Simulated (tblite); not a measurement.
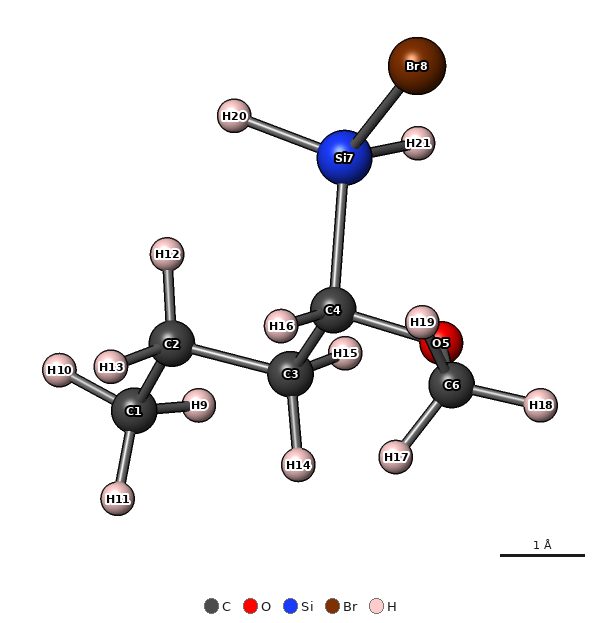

*The input geometry (ball-and-stick view, seen at a tilt; atoms are numbered from 1 in the order of the input).*

Geometry relaxation, with input and output: C5H13BrOSi

- system: C5H13BrOSi
- method: GFN2-xTB geometry optimisation, gas phase (tblite 0.8.0)

It belongs to a series of runs on one base structure; here: H on C replaced by nPr.

The input:
```
{"job": {"kind": "relax", "xc": "GFN2-xTB", "basis": "xTB"}, "charge": 0, "multiplicity": 1}
C     -3.028800     0.045200    -0.126500
C     -1.678800     0.312400     0.473900
C     -0.579000    -0.313200    -0.377600
C      0.790100    -0.080000     0.159900
O      1.729600    -0.682000    -0.667600
C      2.488700    -1.637100     0.000700
Si     1.243200     1.744800     0.145300
Br     3.370800     2.022600     0.893600
H     -2.999800     0.319900    -1.205700
H     -3.762700     0.747600     0.331000
H     -3.346700    -1.011800    -0.002000
H     -1.459100     1.367300     0.613400
H     -1.726300    -0.178100     1.507900
H     -0.783100    -1.386700    -0.548800
H     -0.624000     0.178300    -1.392100
H      0.886000    -0.525700     1.176600
H      1.792500    -2.400400     0.382200
H      3.239900    -2.030000    -0.716300
H      2.987700    -1.178200     0.891200
H      0.309300     2.456700     1.003500
H      1.141500     2.245500    -1.234000
```

The first line tells a small driver script what to run in tblite; the rest is the geometry in Å.

Machine: 1 CPU thread, shared host.

Launch command:
```bash
OMP_NUM_THREADS=1 python <driver script> task.json out
```

What the program printed:
```
step      E/eV     max force
  0    -741.28405    2.034
  1    -741.47718    0.729
  2    -741.53170    0.465
  3    -741.57789    0.407
  4    -741.60347    0.426
  5    -741.63183    0.351
  6    -741.65032    0.276
  7    -741.66577    0.244
  8    -741.67782    0.276
  9    -741.68645    0.229
 10    -741.69198    0.170
 11    -741.69629    0.130
 12    -741.70057    0.161
 13    -741.70500    0.153
 14    -741.70886    0.128
 15    -741.71203    0.133
 16    -741.71485    0.122
 17    -741.71722    0.108
 18    -741.71904    0.086
 19    -741.72067    0.094
 20    -741.72254    0.116
 21    -741.72471    0.116
 22    -741.72677    0.094
 23    -741.72844    0.098
 24    -741.73003    0.092
 25    -741.73185    0.110
 26    -741.73377    0.095
 27    -741.73553    0.098
 28    -741.73707    0.083
 29    -741.73852    0.091
 30    -741.73995    0.091
 31    -741.74121    0.080
 32    -741.74225    0.072
 33    -741.74326    0.073
 34    -741.74435    0.071
 35    -741.74547    0.071
 36    -741.74659    0.072
 37    -741.74765    0.077
 38    -741.74864    0.068
 39    -741.74950    0.062
 40    -741.75019    0.053
 41    -741.75080    0.063
 42    -741.75140    0.049
 43    -741.75192    0.046
 44    -741.75233    0.047
 45    -741.75273    0.051
 46    -741.75325    0.057
 47    -741.75391    0.068
 48    -741.75460    0.062
 49    -741.75519    0.057
 50    -741.75575    0.054
 51    -741.75645    0.077
 52    -741.75731    0.091
 53    -741.75810    0.065
 54    -741.75868    0.062
 55    -741.75919    0.062
 56    -741.75980    0.082
 57    -741.76067    0.083
 58    -741.76160    0.060
 59    -741.76250    0.065
 60    -741.76394    0.083
 61    -741.76595    0.126
 62    -741.76800    0.121
 63    -741.76957    0.081
 64    -741.77097    0.075
 65    -741.77232    0.130
 66    -741.77356    0.220
 67    -741.77594    0.176
 68    -741.77823    0.113
 69    -741.78043    0.073
 70    -741.78193    0.100
 71    -741.78402    0.116
 72    -741.78517    0.072
 73    -741.78595    0.078
 74    -741.78656    0.067
 75    -741.78733    0.057
 76    -741.78783    0.056
 77    -741.78824    0.045
 78    -741.78851    0.043
 79    -741.78878    0.047
 80    -741.78913    0.055
 81    -741.78954    0.055
 82    -741.78992    0.048
 83    -741.79017    0.032
 84    -741.79035    0.033
 85    -741.79052    0.038
 86    -741.79076    0.033
 87    -741.79099    0.031
 88    -741.79125    0.033
 89    -741.79153    0.031
 90    -741.79181    0.036
 91    -741.79203    0.027
 92    -741.79219    0.021
 93    -741.79231    0.023
 94    -741.79242    0.023
 95    -741.79256    0.025
 96    -741.79271    0.027
 97    -741.79285    0.023
 98    -741.79296    0.022
 99    -741.79305    0.021
100    -741.79315    0.018
101    -741.79326    0.022
102    -741.79338    0.022
103    -741.79349    0.021
104    -741.79361    0.021
105    -741.79373    0.022
106    -741.79386    0.024
107    -741.79401    0.025
108    -741.79416    0.025
109    -741.79431    0.023
110    -741.79443    0.020
111    -741.79452    0.025
112    -741.79461    0.018
113    -741.79468    0.017
114    -741.79474    0.014
115    -741.79479    0.011
116    -741.79483    0.013
117    -741.79487    0.013
118    -741.79492    0.014
119    -741.79496    0.013
120    -741.79499    0.011
121    -741.79503    0.013
122    -741.79506    0.012
123    -741.79508    0.010
124    -741.79510    0.008
```

Trajectory as extended XYZ (Å, eV, eV/Å), 5 of the 125 frames kept, from step=0 to step=124:
```
21
Properties=species:S:1:pos:R:3:forces:R:3 step=0 energy=-741.28405
C    -3.0288    0.0452   -0.1265   -1.0460   0.8330  -0.7730
C    -1.6788    0.3124    0.4739    0.2580  -1.3510   1.4990
C    -0.5790   -0.3132   -0.3776   -1.1230   0.2210  -1.1060
C     0.7901   -0.0800    0.1599   -0.0160   0.1290   1.3720
O     1.7296   -0.6820   -0.6676    1.0540  -0.2060  -1.0440
C     2.4887   -1.6371    0.0007    0.4530  -0.1770   0.3280
Si    1.2432    1.7448    0.1453    0.5080   0.5650  -0.1650
Br    3.3708    2.0226    0.8936   -0.8830  -0.0870  -0.2870
H    -2.9998    0.3199   -1.2057   -0.1600  -0.4380   0.5880
H    -3.7627    0.7476    0.3310    0.2350  -0.7980  -0.1890
H    -3.3467   -1.0118   -0.0020    0.1920   0.8640  -0.1460
H    -1.4591    1.3673    0.6134   -0.3560   0.0010  -0.0730
H    -1.7263   -0.1781    1.5079    0.5020   0.6730  -1.0370
H    -0.7831   -1.3867   -0.5488    0.1610   0.3420   0.1910
H    -0.6240    0.1783   -1.3921    0.0060  -0.5050   0.7090
H     0.8860   -0.5257    1.1766   -0.2830   0.2530  -0.2410
H     1.7925   -2.4004    0.3822    0.4340  -0.3330  -0.1540
H     3.2399   -2.0300   -0.7163   -0.5340   0.1120   0.5780
H     2.9877   -1.1782    0.8912    0.0350  -0.3330  -0.5760
H     0.3093    2.4567    1.0035    0.3000   0.3200   0.2300
H     1.1415    2.2455   -1.2340    0.2630  -0.0870   0.2960
21
Properties=species:S:1:pos:R:3:forces:R:3 step=31 energy=-741.74121
C    -3.1173    0.0241   -0.1515   -0.0200  -0.0170  -0.0210
C    -1.7432    0.2832    0.4524    0.0370  -0.0060   0.0270
C    -0.6061   -0.3313   -0.3579    0.0310   0.0110  -0.0100
C     0.7680   -0.0016    0.2218    0.0390  -0.0200   0.0250
O     1.7954   -0.5843   -0.5925    0.0230  -0.0130  -0.0300
C     2.5006   -1.6503   -0.0113   -0.0020   0.0100  -0.0030
Si    1.2797    1.8285    0.1445   -0.0300  -0.0150  -0.0280
Br    3.3527    1.9119    0.9057    0.0130   0.0300   0.0540
H    -3.1643    0.3891   -1.1741    0.0190   0.0170  -0.0350
H    -3.8821    0.5349    0.4286   -0.0110   0.0030   0.0070
H    -3.3514   -1.0367   -0.1573    0.0450  -0.0580  -0.0090
H    -1.5915    1.3627    0.5197    0.0130   0.0300   0.0110
H    -1.7184   -0.1192    1.4681    0.0230   0.0150   0.0230
H    -0.7179   -1.4195   -0.3990   -0.0420   0.0300   0.0040
H    -0.6270    0.0380   -1.3861   -0.0790  -0.0130  -0.0050
H     0.8388   -0.4040    1.2398   -0.0250   0.0180   0.0410
H     1.8246   -2.4572    0.2965    0.0270   0.0060  -0.0380
H     3.1869   -2.0136   -0.7759   -0.0430  -0.0150   0.0240
H     3.0833   -1.3177    0.8574   -0.0330  -0.0100  -0.0160
H     0.5226    2.7188    1.0197    0.0270  -0.0020  -0.0270
H     1.3579    2.2612   -1.2396   -0.0110  -0.0010   0.0060
21
Properties=species:S:1:pos:R:3:forces:R:3 step=62 energy=-741.76800
C    -3.0745   -0.0586   -0.1197    0.0360  -0.0090   0.0030
C    -1.7272    0.3216    0.4905   -0.0210   0.0240  -0.0240
C    -0.5697   -0.2760   -0.3060   -0.0030  -0.0210   0.0300
C     0.8131    0.0655    0.2479    0.0100  -0.0050  -0.0310
O     1.8497   -0.5194   -0.5534    0.0040   0.0140   0.0050
C     2.3990   -1.7242   -0.0840   -0.0490   0.0060  -0.0090
Si    1.3274    1.8865    0.0902    0.0800  -0.0220   0.0880
Br    3.2409    2.0862    1.1940   -0.1000  -0.0020  -0.0410
H    -3.1626    0.3603   -1.1199   -0.0250   0.0040   0.0030
H    -3.8928    0.3189    0.4893    0.0260   0.0330  -0.0150
H    -3.1824   -1.1382   -0.1972    0.0500  -0.0170   0.0370
H    -1.6497    1.4110    0.5002    0.0420   0.0090   0.0190
H    -1.6820   -0.0206    1.5273    0.0260  -0.0420  -0.0170
H    -0.6836   -1.3632   -0.3184    0.0150  -0.0480  -0.0610
H    -0.6187    0.0766   -1.3395   -0.0060  -0.0500  -0.0050
H     0.8947   -0.2987    1.2806   -0.0100   0.0000   0.0140
H     1.6303   -2.4907    0.0512   -0.0490  -0.0230   0.0190
H     3.1059   -2.0604   -0.8406   -0.0040   0.0400  -0.0270
H     2.9352   -1.5795    0.8614   -0.0400   0.0330   0.0200
H     0.4159    2.8127    0.7473    0.0090   0.0790   0.0160
H     1.6223    2.2071   -1.2921    0.0110  -0.0030  -0.0260
21
Properties=species:S:1:pos:R:3:forces:R:3 step=93 energy=-741.79231
C    -3.0147   -0.1268   -0.0512    0.0080   0.0030   0.0030
C    -1.6640    0.2950    0.5156    0.0020   0.0040   0.0030
C    -0.5127   -0.2506   -0.3218    0.0000   0.0030  -0.0030
C     0.8561    0.1329    0.2363   -0.0020   0.0040   0.0010
O     1.9250   -0.4616   -0.4992   -0.0080   0.0030  -0.0210
C     2.2512   -1.7787   -0.1383    0.0030   0.0080   0.0010
Si    1.3556    1.9573    0.0382   -0.0020  -0.0010   0.0000
Br    3.0168    2.3080    1.4544    0.0120  -0.0050   0.0040
H    -3.1276    0.2325   -1.0721   -0.0070   0.0000   0.0080
H    -3.8250    0.2802    0.5490    0.0050  -0.0020  -0.0030
H    -3.1044   -1.2112   -0.0588    0.0010   0.0080   0.0010
H    -1.6096    1.3855    0.5452   -0.0190   0.0060   0.0090
H    -1.5703   -0.0687    1.5419    0.0050  -0.0010   0.0020
H    -0.5939   -1.3412   -0.3608    0.0140  -0.0010  -0.0080
H    -0.5931    0.1183   -1.3476    0.0080  -0.0060  -0.0100
H     0.9165   -0.1901    1.2875   -0.0180  -0.0030   0.0070
H     1.3939   -2.4515   -0.2432    0.0090  -0.0090  -0.0080
H     3.0429   -2.0967   -0.8139    0.0090   0.0030  -0.0020
H     2.6162   -1.8227    0.8947   -0.0090  -0.0010   0.0190
H     0.3372    2.9202    0.4423    0.0010   0.0020  -0.0090
H     1.8950    2.1870   -1.2892   -0.0100  -0.0160   0.0050
21
Properties=species:S:1:pos:R:3:forces:R:3 step=124 energy=-741.79510
C    -3.0182   -0.1359   -0.0303   -0.0010   0.0030   0.0000
C    -1.6632    0.2904    0.5215    0.0020  -0.0020   0.0000
C    -0.5173   -0.2361   -0.3361    0.0020  -0.0010  -0.0010
C     0.8493    0.1400    0.2296    0.0010   0.0030   0.0010
O     1.9263   -0.4563   -0.4916   -0.0020   0.0030  -0.0040
C     2.2466   -1.7757   -0.1355   -0.0020   0.0030  -0.0020
Si    1.3691    1.9560    0.0222    0.0040   0.0040   0.0030
Br    3.0145    2.2930    1.4604    0.0010   0.0080   0.0000
H    -3.1481    0.2296   -1.0467   -0.0020   0.0000  -0.0010
H    -3.8225    0.2622    0.5832   -0.0030   0.0000   0.0060
H    -3.1012   -1.2206   -0.0431   -0.0010   0.0010  -0.0050
H    -1.6188    1.3811    0.5657    0.0010  -0.0020   0.0000
H    -1.5522   -0.0859    1.5416    0.0000   0.0010   0.0030
H    -0.5917   -1.3261   -0.3960   -0.0070  -0.0020  -0.0020
H    -0.6035    0.1526   -1.3541    0.0050  -0.0060  -0.0030
H     0.8957   -0.1801    1.2827    0.0010  -0.0040  -0.0010
H     1.4256   -2.4664   -0.3547   -0.0040  -0.0050  -0.0030
H     3.1160   -2.0510   -0.7297    0.0030  -0.0030   0.0040
H     2.4964   -1.8446    0.9299    0.0030  -0.0020   0.0050
H     0.3565    2.9388    0.3902    0.0000   0.0010   0.0040
H     1.9316    2.1520   -1.3004   -0.0010   0.0020  -0.0030
```

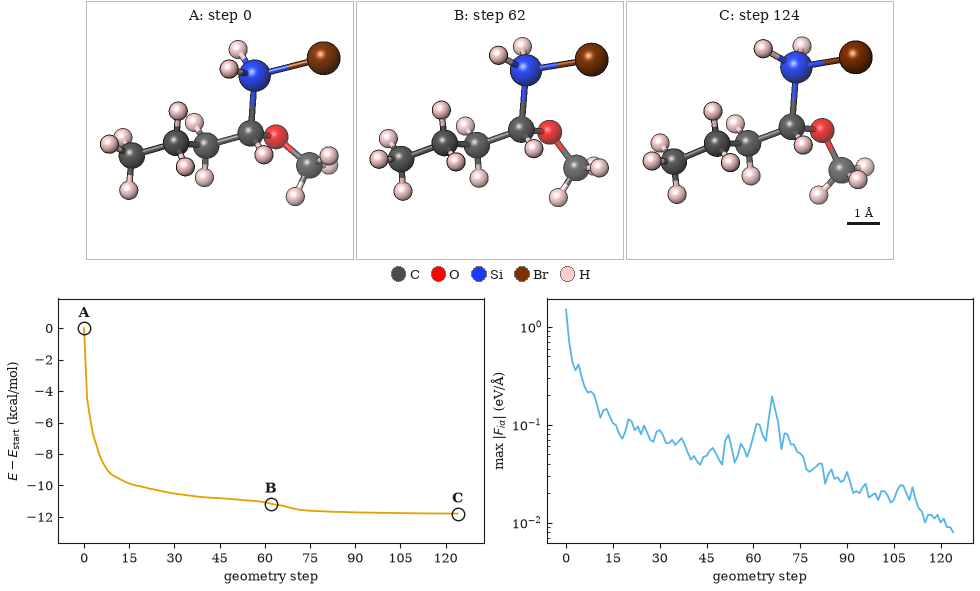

*Frames of the relaxation (ball-and-stick view, seen at a tilt) above the curves, on which the letters mark them (steps are counted from 0).*

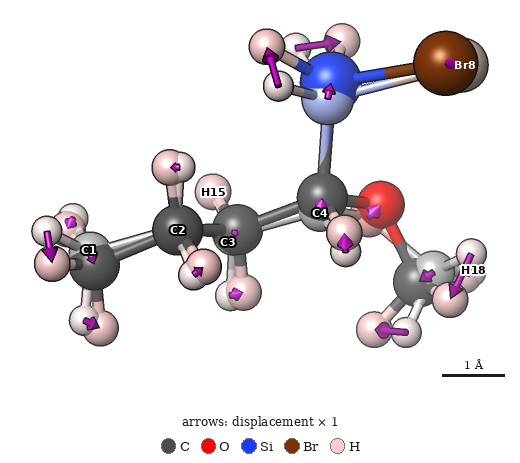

*Start (faint) and end (solid) with the displacements as pink arrows, at true length (ball-and-stick view, seen at a tilt). The two geometries are laid on each other by the best rigid fit.*

The atom that moves furthest after the best rigid fit is H19 (0.83 Å). By element the largest moves are H 0.83 Å, Br 0.70 Å, O 0.34 Å, C 0.31 Å, Si 0.28 Å. Among the contacts that change: Si7–Br8 2.272 → 2.211 Å, C2–H13 1.145 → 1.093 Å, C4–O5 1.389 → 1.427 Å, C3–C4 1.489 → 1.526 Å. Among the angles that change: C4–Si7–H20 108.4° → 115.2°, O5–C4–Si7 104.7° → 97.9°, Br8–Si7–H20 110.3° → 104.5°. The energy falls by 11.8 kcal/mol in 124 geometry steps. The largest force component goes from 1.5 to 0.008 eV/Å. (Atoms are counted from 1 in the order of the input.)

Results in brief:

```json
{"quantity": "outcome", "value": "converged"}
{"quantity": "total energy", "value": "−741.7951 eV"}
{"quantity": "wall time", "value": "4.2 s"}
{"quantity": "peak memory", "value": "0.18 GiB"}
```

Hardware used: one thread of Intel Xeon at 2.5 GHz. The machine was shared with other jobs.
